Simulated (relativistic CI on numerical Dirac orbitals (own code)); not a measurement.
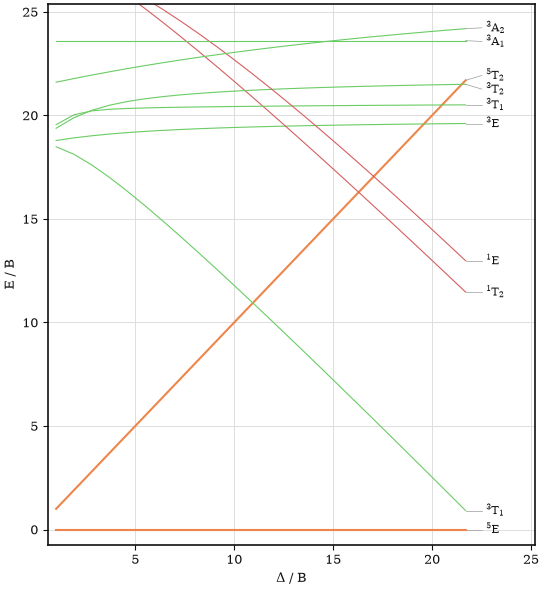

Energies of the terms of d⁶ in a tetrahedral field as Δ is swept, with B = 490 cm⁻¹, C = 1,790 cm⁻¹. Parametric ligand-field model of a d shell (Racah B and C, crystal field, no spin-orbit coupling), computed by exact diagonalisation. Parity subscripts are left off.

> Where does the ground state change, and which bands are spin-allowed?

The ground term is ⁵E over the whole range. At Δ/B = 20.8 the lowest spin-allowed transitions from ⁵E go to ⁵T₂ at 10,200 cm⁻¹ (981 nm).
